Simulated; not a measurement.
**Single-point calculation of SnTe**

- system: SnTe (Fm-3m, 2 atoms in the cell)
- method: DFT PBE, spin-orbit coupling, plane waves, PAW

It belongs to a series of runs on one base structure; here: states of the whole zone by energy, transport at constant relaxation time. Figures and captions count atoms from 1; the log counts them from 0 in places.

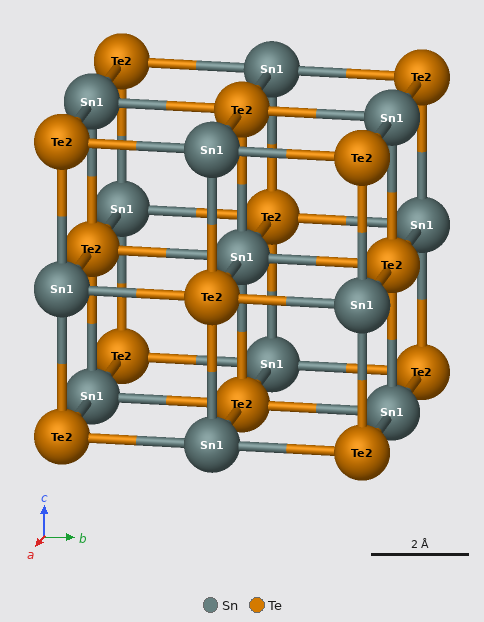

Figure 1. The input geometry (ball-and-stick view of the cell 4 times as large as that of the calculation, set on its symmetry axes, seen slightly off an axis; atoms are numbered from 1 in the order of the input). Near neighbours in the crystal (not all of them lie inside the picture): Sn has 6 Te at 3.16 Å; Te has 6 Sn at 3.16 Å.

## Key numbers

```json
{"quantity": "outcome", "value": "converged"}
{"quantity": "space group (tolerance 0.01 Å)", "value": "Fm-3m (225)"}
{"quantity": "electrons treated", "value": "30"}
{"quantity": "free energy", "value": "−13009.5786 eV"}
{"quantity": "Fermi energy", "value": "9.616 eV"}
{"quantity": "gap on the k-point mesh", "value": "0.24 eV"}
{"quantity": "net moment of the cell", "value": "0.00 μB"}
{"quantity": "integrated absolute moment", "value": "0.00 μB"}
{"quantity": "pressure", "value": "2.04 GPa"}
{"quantity": "largest force (length of the vector)", "value": "under 0.001 eV/Å"}
{"quantity": "hardware", "value": "4 threads of Intel Xeon @ 2.50GHz (Skylake/Cascade Lake), 64 GiB of memory available, shared host"}
{"quantity": "wall time", "value": "6.4 min (CPU time 24 min)"}
{"quantity": "peak memory", "value": "1.7 GiB"}
```

## The input
```yaml
crystal:
  lattice:
    - [0.0, 3.1565012282, 3.1565012282]
    - [3.1565012282, 0.0, 3.1565012282]
    - [3.1565012282, 3.1565012282, 0.0]
  atoms:
    - { symbol: Sn, position: [0.5, 0.5, 0.5] }
    - { symbol: Te, position: [0.0, 0.0, 0.0] }
basis:
  ecutwfc: 420
  ecutrho_ratio: 4
kpoints:
  mp_grid: { grid: [8, 8, 8] }
hamiltonian:
  xc: pbe
scf:
  occupations: { method: gaussian, width: 0.05 }
output:
  forces: true
  stress: true
  eigenvalues: true
  populations: true
  states_by_energy: { minimum_broadening: 0.05 }
magnetization:
  noncollinear: true
  spin_orbit: true
```

Run as:
```bash
dft run input.yaml --threads 4 --pin off --max-ram 9216MiB --backend cpu --events-out ev --progress --plain --runs-dir out
```

## Output
```
Engine: dft, x86_64-unknown-linux-gnu
Pseudopotentials: kind: paw_fr
Pseudopotential: Sn, paw_fr, valence charge 14, recommended cutoff 420 eV (normal), Sn.paw#standard-fr
Pseudopotential: Te, paw_fr, valence charge 16, recommended cutoff 420 eV (normal), Te.paw#standard-fr
Functional definition: PBE
  parameter kappa = 0.804
  parameter beta = 0.06672455060314922
  exchange = pbe_x(kappa = kappa, mu = beta*pi^2/3)
  correlation = pbe_c(beta = beta)
non-collinear run that drives no moment, with spin-orbit: no starting moment large enough to seed its density (crystal.atoms[].spin), no starting occupations that ask for one, no magnetisation constraint and no magnetic field, so the semilocal B_xc is pinned to zero
Crystal: 2 atoms, lattice volume = 62.900 Å³
Basis set: ecut = 420 eV, 1243 PW (Γ), exchange–correlation on 60×60×60 points (8 copies of the dense FFT grid, shifted against one another)
Bands: 38, of which v1, the nominal top of the filled ones, is band 30 counted from 1 (29 counted from 0)
Symmetry: 48 space group operations + 48 with time reversal
Magnetic group: BNS 225.117 (UNI 1619), of the structure as read, at distance tolerance 4.0e-5 Å
k-points: 29 of 512
Projection manifold: j_resolved (fully-relativistic pseudo-atomic orbitals)
Non-local potential: Sn, projectors of the file, l = 0: 2, l = 1: 4, l = 2: 4, l = 3: 4
Non-local potential: Te, projectors of the file, l = 0: 2, l = 1: 4, l = 2: 4, l = 3: 4
PAW form: soft (Blöchl's): semilocal exchange-correlation on the pseudo side does not see the compensation charge
PAW one-centre angular grid: Sn, 590 points (default); XC on 64 Gauss nodes
PAW one-centre angular grid: Te, 590 points (default); XC on 64 Gauss nodes
Initial density: superposition of atomic densities (chi_scale 0.1, normalization cell, long waves kept (reshape's long-wave potential 0.00 eV rms))
Initial wavefunctions: pseudopotential atomic-orbital guess
Functional: x = pbe(κ = 0.804, μ = 0.2195149727645171), c = pbe(β = 0.06672455060314922)
SCF iter   1: F=—  HF=-13009.580132 eV  |F-HF|=—  |Δ(HF+E_count)|=         —  Δρ=1.13e-2  dr2=8.56e-2  dr2_m=0.00e0 (ungated)  ethr=3.10e-3  |M|=0.00e0 ∫|m|=0.00e0 μB  |m|>n=0.0e0 m-floor=0.0e0 τ_xc=0.0e0  β_m=0.30  ⟨swp⟩=10.2  Hψ=3098  notcnv=0  defer=2
preconditioner: auto → none  [insulator: Δε(μ)=0.227 eV  Ē_g=8.665 eV  σ=0.050 eV  W_gap=1.00  n_scr=14 (ndim 8)  ℏωp=14.8 eV  f_vac=0.000  D(μ)=0.00/eV (n_scr^D=0)  ε∞_Penn≈3.9]
SCF iter   2: F=—  HF=-13009.575500 eV  |F-HF|=—  |Δ(HF+E_count)|=   4.63e-3  Δρ=7.57e-3  dr2=3.31e-2  dr2_m=0.00e0 (ungated)  ethr=2.85e-4  |M|=0.00e0 ∫|m|=0.00e0 μB  |m|>n=0.0e0 m-floor=0.0e0 τ_xc=0.0e0  β_m=0.53  ⟨swp⟩=2.0  Hψ=740  notcnv=0  defer=72
SCF iter   3: F=—  HF=-13009.578429 eV  |F-HF|=—  |Δ(HF+E_count)|=   2.93e-3  Δρ=1.60e-3  dr2=1.71e-3  dr2_m=0.00e0 (ungated)  ethr=1.10e-4  |M|=0.00e0 ∫|m|=0.00e0 μB  |m|>n=0.0e0 m-floor=0.0e0 τ_xc=0.0e0  β_m=0.52  ⟨swp⟩=2.0  Hψ=955  notcnv=0  defer=76
SCF iter   4: F=—  HF=-13009.578604 eV  |F-HF|=—  |Δ(HF+E_count)|=   1.75e-4  Δρ=4.78e-4  dr2=1.03e-4  dr2_m=0.00e0 (ungated)  ethr=5.70e-6  |M|=0.00e0 ∫|m|=0.00e0 μB  |m|>n=0.0e0 m-floor=0.0e0 τ_xc=0.0e0  β_m=0.69  ⟨swp⟩=2.0  Hψ=653  notcnv=0  defer=76
SCF iter   5: F=—  HF=-13009.578620 eV  |F-HF|=—  |Δ(HF+E_count)|=   1.62e-5  Δρ=1.37e-4  dr2=1.22e-5  dr2_m=0.00e0 (ungated)  ethr=3.45e-7  |M|=0.00e0 ∫|m|=0.00e0 μB  |m|>n=0.0e0 m-floor=0.0e0 τ_xc=0.0e0  β_m=0.56  ⟨swp⟩=2.0  Hψ=945  notcnv=0  defer=76
SCF iter   6: F=—  HF=-13009.578616 eV  |F-HF|=—  |Δ(HF+E_count)|=   4.39e-6  Δρ=4.54e-5  dr2=1.06e-6  dr2_m=0.00e0 (ungated)  ethr=4.08e-8  |M|=0.00e0 ∫|m|=0.00e0 μB  |m|>n=0.0e0 m-floor=0.0e0 τ_xc=0.0e0  β_m=0.78  ⟨swp⟩=2.1  Hψ=844  notcnv=0  defer=76
SCF iter   7: F=-13009.578615 eV  HF=-13009.578615 eV  |F-HF|=5.53e-8  |Δ(HF+E_count)|=   5.97e-7  Δρ=9.98e-6  dr2=6.89e-8  dr2_m=0.00e0 (ungated)  ethr=3.33e-10  |M|=0.00e0 ∫|m|=0.00e0 μB  |m|>n=0.0e0 m-floor=0.0e0 τ_xc=0.0e0  ⟨swp⟩=9.6  Hψ=2974  notcnv=0
SCF 1 converged in 7 iterations: F = -13009.578615 eV  dr2 = 6.89e-8
  greatest PAW one-centre occupation: 0.997 electrons in one spin orbital (limit 2), on the Te atom at site 1 (counted from 0), in its partial waves of l = 2
NSCF: frozen V_eff on 8 k-points
SCF converged after 7 iterations
Magnetization: |M| = 0.0000 μB,  M = (+0.0000, +0.0000, +0.0000) μB
Absolute magnetization: 0.0000 μB (∫|m|)
  site 0: m = (+0.0000, +0.0000, +0.0000) μB, |m| = 0.0000 μB  (R = 1.30 Å)
  site 1: m = (+0.0000, +0.0000, +0.0000) μB, |m| = 0.0000 μB  (R = 1.30 Å)
Free energy (F): -13009.578615 eV
Harris-Foulkes:  -13009.578615 eV  (|F-HF|=5.53e-8)
Internal energy: -13009.578614 eV  (E = F + TS)
E sigma→0 (E₀):  -13009.578615 eV
Entropy (-TS):   -0.000001 eV (-0.001 meV/atom)
Fermi energy:    9.616355 eV
--- Per-component energies (eV) ---
  E_band       = -355.014631
  E_kinetic    = 366.485102
  E_local      = -2161.561707  (includes V_loc(G=0)·N_el)
  E_nonlocal   = -342.333808
  E_hartree    = 1357.040425
  E_xc         = -508.144386
  E_vxc        = -201.158549  (∫ρ·V_xc dr)
  E_paw        = -8800.811182  (= ΣΔE_a)
  E_vpaw       = -730.512021  (= ΣTr[D̂ρ^β])
  E_aug_tail   = -0.000172  (compensation charges beyond the density's cutoff)
  E_ewald      = -2920.252886
  E_smearing   = -0.000001  (= −TS)
  E_closure    = 0.000000  (closes the sum)
  Σ components = -13009.578615   (vs F -13009.578615, Δ=0.00e0)
--- Forces (eV/Å), atoms counted from 1 ---
  atom   1  Sn     0.00000000    -0.00000000    -0.00000000
  atom   2  Te     0.00000000    -0.00000000    -0.00000000
  max |Σ_I F_I| component: 1.28e-28 eV/Å
--- Stress (GPa, compression-positive) ---
        2.035974       0.000000       0.000000
       -0.000000       2.035974       0.000000
        0.000000       0.000000       2.035974
  P = ⅓ Tr σ = 2.0360 GPa (20.360 kbar)
--- Band table (eV; the first three rows and the last of 29) ---
  k-point 0: bands = ["-28.2841", "-28.2841", "-28.2841", "-28.2841", "-26.8206", "-26.8206", "-26.8206", "-26.8206", "-26.8182", "-26.8182", "-12.8971", "-12.8971", "-12.8971", "-12.8971", "-11.8604", "-11.8604", "-11.8604", "-11.8604", "-11.8573", "-11.8573", "-3.1502", "-3.1502", "4.9184", "4.9184", "6.9006", "6.9006", "7.7396", "7.7396", "7.7396", "7.7396", "12.3670", "12.3670", "13.2109", "13.2109", "13.2109", "13.2109", "14.3738", "14.3738"]
  k-point 1: bands = ["-28.2841", "-28.2841", "-28.2841", "-28.2841", "-26.8206", "-26.8206", "-26.8205", "-26.8205", "-26.8181", "-26.8181", "-12.8973", "-12.8973", "-12.8968", "-12.8968", "-11.8612", "-11.8612", "-11.8601", "-11.8601", "-11.8567", "-11.8567", "-3.0198", "-3.0198", "4.2113", "4.2113", "7.0645", "7.0645", "7.7592", "7.7592", "8.0988", "8.0988", "11.7971", "11.7971", "12.4954", "12.4954", "12.5086", "12.5086", "14.3266", "14.3266"]
  k-point 2: bands = ["-28.2840", "-28.2840", "-28.2839", "-28.2839", "-26.8206", "-26.8206", "-26.8203", "-26.8203", "-26.8179", "-26.8179", "-12.8978", "-12.8978", "-12.8960", "-12.8960", "-11.8630", "-11.8630", "-11.8592", "-11.8592", "-11.8551", "-11.8551", "-2.6529", "-2.6529", "2.9449", "2.9449", "7.2236", "7.2236", "7.8357", "7.8357", "8.7142", "8.7142", "10.8044", "10.8044", "11.3703", "11.3703", "11.3950", "11.3950", "14.7491", "14.7491"]
  k-point 28: bands = ["-28.2837", "-28.2837", "-28.2837", "-28.2837", "-26.8203", "-26.8203", "-26.8202", "-26.8202", "-26.8174", "-26.8174", "-12.8972", "-12.8972", "-12.8957", "-12.8957", "-11.8654", "-11.8654", "-11.8595", "-11.8595", "-11.8509", "-11.8509", "-1.4972", "-1.4972", "2.2582", "2.2582", "4.6987", "4.6987", "4.8749", "4.8749", "8.7673", "8.7673", "10.4390", "10.4390", "14.1146", "14.1146", "14.3426", "14.3426", "15.5780", "15.5780"]
--- Löwdin populations: 2 sites ---
  site symbol       q [e]
     0     Sn     13.8765
     1     Te     16.0607
  spilling = 0.002096 (of n_electrons = 30.000000)
```

## File populations.tsv
```
# site	symbol	l	j	q
# orbitals = lowdin
# n_electrons = 30.000000
# spilling = 0.002096
0	Sn	0_5S	0.5	1.877721
0	Sn	1_5P	0.5	0.727310
0	Sn	1_5P	1.5	1.272942
0	Sn	2_4D	1.5	3.999384
0	Sn	2_4D	2.5	5.999097
1	Te	0_5S	0.5	1.795522
1	Te	1_5P	0.5	1.501073
1	Te	1_5P	1.5	2.765902
1	Te	2_4D	1.5	3.999275
1	Te	2_4D	2.5	5.998889
```

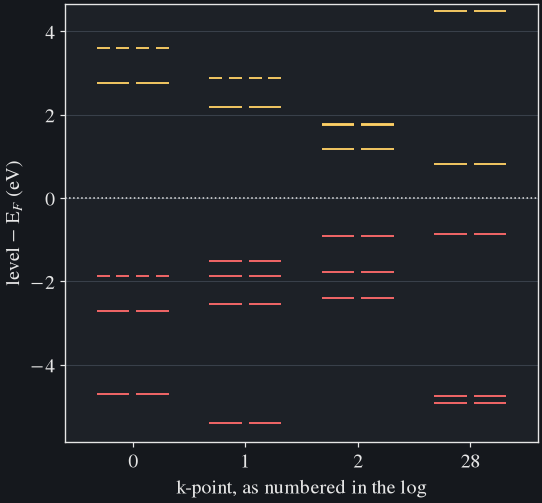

Figure 2. Kohn–Sham levels near the Fermi level (dotted) at the few k-points that the log prints; levels within 0.02 eV of each other stand side by side. Among these points the highest filled and lowest empty levels are 1.67 eV apart; the gap on the full mesh, 0.24 eV, has an edge at a point that isn't printed.
